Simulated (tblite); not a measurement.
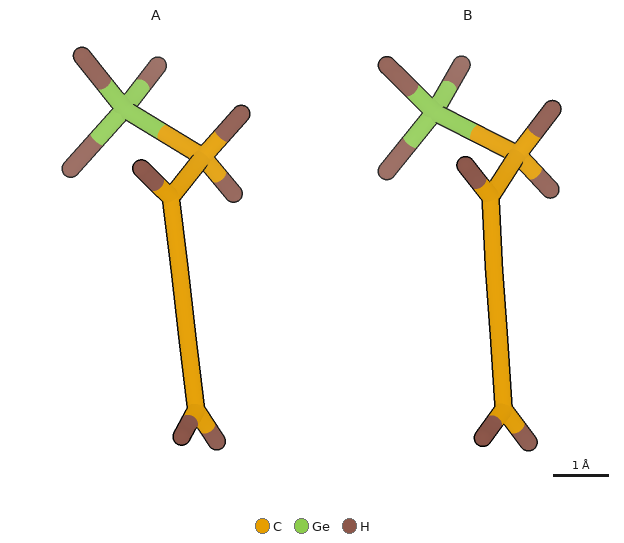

Two geometries of C5H8Ge, drawn at one scale. One is the start of a relaxation, the other its converged end. Style: stick. Shown from a free direction.

All numbers below come from GFN2-xTB geometry optimisation, gas phase (tblite 0.8.0). 

Q: Which of the two is the end point?

A: Structure B is the relaxed one. An H atom moves most after the best rigid fit: 0.24 Å. By element the largest moves are H 0.24 Å, C 0.14 Å, Ge 0.07 Å. Among the contacts that change: Ge–H 1.553 → 1.493 Å, C–Ge 1.947 → 1.987 Å, C–H 1.113 → 1.093 Å, C–H 1.068 → 1.085 Å. Among the angles between lasting bonds that change: C–C–H 120.5° → 116.3°, C–C–C 120.1° → 124.2°, H–C–H 120.5° → 117.0°. Over 77 geometry steps the energy falls by 16.2 kJ/mol. Cost: 1.2 s on 1 thread of Intel(R) Xeon(R) Processor @ 2.50GHz (shared host).
